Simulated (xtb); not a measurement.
# C2H2BFO (SMILES FB1C=CO1): GFN2-xTB

Aim: a structure relaxation of C2H2BFO. 

The calculation is run with xtb 6.7.1.

2 further runs of the same task are left out: 1 that didn't finish, 1 set aside as unsound or not needed.

## 1. Starting point

The species is C2H2BFO (7 atoms), meant as a singlet with charge 0. As SMILES, `FB1C=CO1`. Geometry: a rough force-field guess. The run starts from this shape.

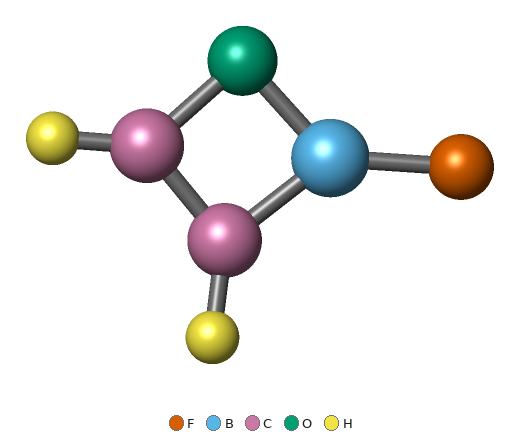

Viewed from a chosen angle; fluorine orange, boron blue, carbon pink, oxygen teal, hydrogen yellow.

## 2. A structure relaxation at GFN2-xTB

Input file xcontrol:

```
$chrg 0
$spin 0
$end
```

Input file struc.tmol:

```
$coord
     -1.521229530324     -4.111666101961      1.777287420211  f
     -0.658380581820     -1.852876465196      0.421030980567  b
     -0.076344935435      0.875699086152      0.991161352366  c
      0.839605317171      1.277076915022     -1.408034935459  c
      0.159114939693     -1.270462873586     -2.162602577022  o
     -0.098076785868      2.064336818541      2.694182535879  h
      1.470962815409      2.889391244553     -2.399007315212  h
$end
```

The run is started by

```
xtb --input xcontrol --opt --json -- struc.tmol > xtb.out 2> xtb.err
```

The log of the run:

```text
* xtb version 6.7.1
[...]
          :  # basis functions                  22          :
[...]
          :  # electrons                        26          :
[...]
          :  Hamiltonian                  GFN2-xTB          :
[...]
          :  net charge                          0          :
          :  unpaired electrons                  0          :
[...]
   *** convergence criteria satisfied after 13 iterations ***
[...]
   *** GEOMETRY OPTIMIZATION CONVERGED AFTER 9 ITERATIONS ***
[...]
   *** convergence criteria satisfied after 3 iterations ***
[...]
         ::                     SUMMARY                     ::
         :::::::::::::::::::::::::::::::::::::::::::::::::::::
         :: total energy             -15.322968765562 Eh    ::
         :: gradient norm              0.000197970162 Eh/a0 ::
         :: HOMO-LUMO gap              3.331308537037 eV    ::
         ::.................................................::
         :: SCC energy               -15.456101665295 Eh    ::
         :: -> isotropic ES            0.062697220261 Eh    ::
         :: -> anisotropic ES         -0.000054194847 Eh    ::
         :: -> anisotropic XC         -0.000420276985 Eh    ::
         :: -> dispersion             -0.002797856250 Eh    ::
         :: repulsion energy           0.133132899734 Eh    ::
         :: add. restraining           0.000000000000 Eh    ::
         :: total charge              -0.000000000000 e     ::
         :::::::::::::::::::::::::::::::::::::::::::::::::::::
[...]
        13        2.0000           -0.4123794             -11.2214 (HOMO)
        14                         -0.2899561              -7.8901 (LUMO)
[...]
     #   Z          covCN         q      C6AA      α(0)
     1   9          0.722    -0.227    11.528     4.010
     2   5          3.044     0.519    14.311     6.310
     3   6          2.846    -0.163    32.218     9.303
     4   6          3.393     0.103    22.280     7.312
     5   8          1.675    -0.365    20.167     6.063
     6   1          0.927     0.062     2.174     2.305
     7   1          0.926     0.071     2.078     2.254
[...]
     #   Z sym  total        # sym  WBO       # sym  WBO       # sym  WBO
 ---------------------------------------------------------------------------
     1   9      1.229 --     2      1.122
     2   5      3.265 --     1      1.122     5      1.072     3      0.949
                             4      0.103
     3   6      3.958 --     4      1.875     6      0.973     2      0.949
                             5      0.116
     4   6      3.920 --     3      1.875     7      0.961     5      0.957
                             2      0.103
     5   8      2.216 --     2      1.072     4      0.957     3      0.116
     6   1      0.996 --     3      0.973
     7   1      0.995 --     4      0.961
 ---------------------------------------------------------------------------
[...]
molecular dipole:
                 x           y           z       tot (Debye)
 q only:        0.113       0.728       0.345
   full:        0.160       0.780       0.220       2.100
molecular quadrupole (traceless):
[...]
          | TOTAL ENERGY              -15.322968765562 Eh   |
          | GRADIENT NORM               0.000197970162 Eh/α |
          | HOMO-LUMO GAP               3.331308537037 eV   |
           -------------------------------------------------
[...]
```

Standard error:

```text
normal termination of xtb
```

Wall time 0.034 s (1 thread of Arm Neoverse V2, shared host).

Step by step:

| step | energy from the first frame kept (eV) |
| --- | --- |
| 0 | 0.0000 |
| 1 | -0.7719 |
| 2 | -1.0110 |
| 3 | -1.0542 |
| 4 | -1.0620 |
| 5 | -1.0656 |
| 6 | -1.0661 |
| 7 | -1.0662 |
| 8 | -1.0662 |

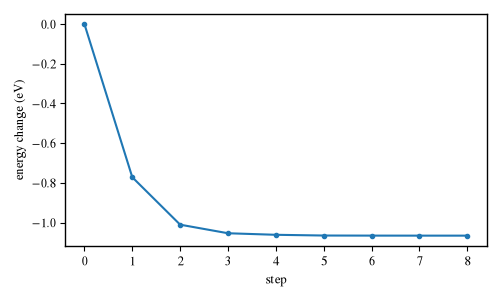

Energy along the run.

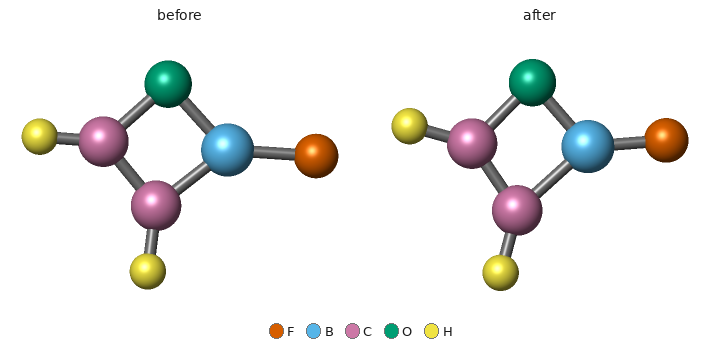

Before and after, at one scale.

After the run. Bond lengths: F1–B2 1.304 Å, B2–C3 1.584 Å, C3–C4 1.332 Å, B2–O5 1.399 Å, C4–O5 1.425 Å, C3–H6 1.070 Å, C4–H7 1.074 Å. Angles: F1–B2–C3 142.7°, F1–B2–O5 126.4°, C3–B2–O5 90.9°, B2–C3–C4 82.1°, C3–C4–O5 101.1°, B2–O5–C4 85.9°, B2–C3–H6 147.0°, C4–C3–H6 130.9°, C3–C4–H7 139.5°, O5–C4–H7 119.4°.

## 3. Results

At GFN2-xTB:

```
                      quantity         value
       total energy at the end  -15.32297 Eh
                 dipole moment        2.10 D
                   HOMO energy     -11.22 eV
                   LUMO energy      -7.89 eV
                 HOMO–LUMO gap       3.33 eV
             dispersion energy  -7.35 kJ/mol
mean polarisability (D4 model)    37.6 bohr³
```

What this shows: At the final geometry: Bond lengths: F1–B2 1.304 Å, B2–C3 1.584 Å, C3–C4 1.332 Å, B2–O5 1.399 Å, C4–O5 1.425 Å, C3–H6 1.070 Å, C4–H7 1.074 Å. Angles: F1–B2–C3 142.7°, F1–B2–O5 126.4°, C3–B2–O5 90.9°, B2–C3–C4 82.1°, C3–C4–O5 101.1°, B2–O5–C4 85.9°, B2–C3–H6 147.0°, C4–C3–H6 130.9°, C3–C4–H7 139.5°, O5–C4–H7 119.4°. The optimisation took 9 steps and changed the energy by -1.066 eV.
